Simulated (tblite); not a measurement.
# C$_{6}$H$_{11}$NOSi: frequency calculation

- system: C$_{6}$H$_{11}$NOSi
- method: GFN2-xTB harmonic vibrations, gas phase (tblite 0.8.0)

It belongs to a series of runs on one base structure; here: H on C replaced by CH3.

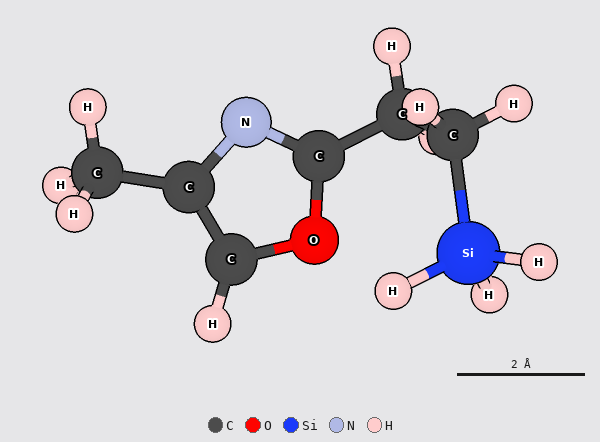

*The structure (ball-and-stick view, seen at a tilt).*

**Input**
```
{"job": {"kind": "ir", "xc": "GFN2-xTB", "basis": "xTB"}, "charge": 0, "multiplicity": 1}
C     -3.467240    -0.367194    -0.202820
C     -2.029443    -0.125632    -0.487485
C     -1.215005    -0.665192    -1.434571
O      0.017826    -0.118198    -1.296218
C     -0.097042     0.733634    -0.261288
C      1.100104     1.474433     0.199200
C      2.047796     0.544470     0.964619
Si     2.603945    -0.980617    -0.037079
N     -1.286505     0.765080     0.246654
H     -3.653096    -1.428104    -0.047953
H     -3.747925     0.182563     0.690393
H     -4.082792    -0.029194    -1.034906
H     -1.363731    -1.385719    -2.211197
H      0.766615     2.296692     0.834466
H      1.616653     1.882903    -0.672235
H      2.919477     1.125586     1.269931
H      1.553575     0.219910     1.881792
H      1.581540    -2.026835    -0.016402
H      2.919957    -0.584905    -1.408642
H      3.810140    -1.503003     0.611008
```

The first line tells a small driver script what to run in tblite; the rest is the geometry in Å.

Run as:
```bash
OMP_NUM_THREADS=1 python <driver script> task.json out
```

**What the program printed**
```
mode    cm-1     km/mol
  1     -68.1      0.05
  2      17.2      0.25
  3      66.6      0.46
  4     118.5      1.59
  5     184.5      1.09
  6     200.4      4.97
  7     248.8      1.62
  8     293.1      0.82
  9     363.1      0.67
 10     410.9      6.23
 11     515.5     42.75
 12     560.1     50.05
 13     616.1      4.48
 14     627.0      4.55
 15     695.0      9.92
 16     705.6     29.38
 17     719.2      8.16
 18     738.0      2.49
 19     772.6    158.18
 20     793.1    284.17
 21     813.3    134.58
 22     822.1    211.83
 23     922.4     34.30
 24     971.6      5.22
 25    1003.6      6.89
 26    1035.7      2.44
 27    1039.1      9.01
 28    1050.0      5.22
 29    1105.7      6.14
 30    1119.0      9.23
 31    1165.8     17.34
 32    1193.0     33.52
 33    1266.3     62.69
 34    1289.1      7.48
 35    1319.5      3.40
 36    1339.3     54.31
 37    1394.5     10.12
 38    1456.7      2.74
 39    1468.3      5.83
 40    1472.1      3.94
 41    1480.3      3.24
 42    1571.5      6.25
 43    1600.2     85.88
 44    2250.3    422.04
 45    2269.2    213.67
 46    2278.3    291.78
 47    2967.2      4.83
 48    2976.7     70.20
 49    2986.3     30.85
 50    2993.1     26.24
 51    3013.4     24.02
 52    3026.2     22.91
 53    3066.5      7.60
 54    3189.2      8.13
```

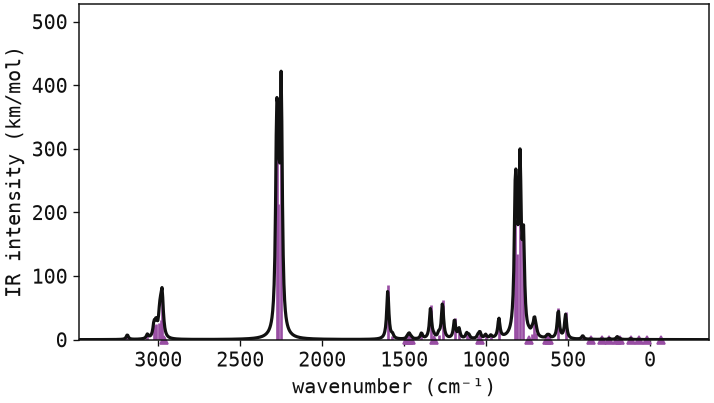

*Harmonic infrared spectrum, unscaled: sticks (degenerate modes added up, dark ones marked on the axis) with a Lorentzian envelope of 16 cm⁻¹ full width, scaled to the tallest stick; imaginary modes are drawn at negative wavenumbers.*

54 modes from 68i to 3189 cm⁻¹, 1 imaginary beyond 8i (68i cm⁻¹): not a clean minimum; so soft a mode can be a shallow saddle, an incomplete relaxation or noise of the force constants. The strongest line is at 2250 cm⁻¹ (422 km/mol).

**Results in brief**

| quantity | value |
| --- | --- |
| outcome | converged |
| total energy | −739.6955 eV |
| zero-point energy | 96.5830 kcal/mol |
| hardware | 1 CPU thread, shared host |
| wall time | 0.69 s |
| peak memory | 0.18 GiB |

Hardware: one thread of Arm Neoverse V2. The machine was shared with other jobs.
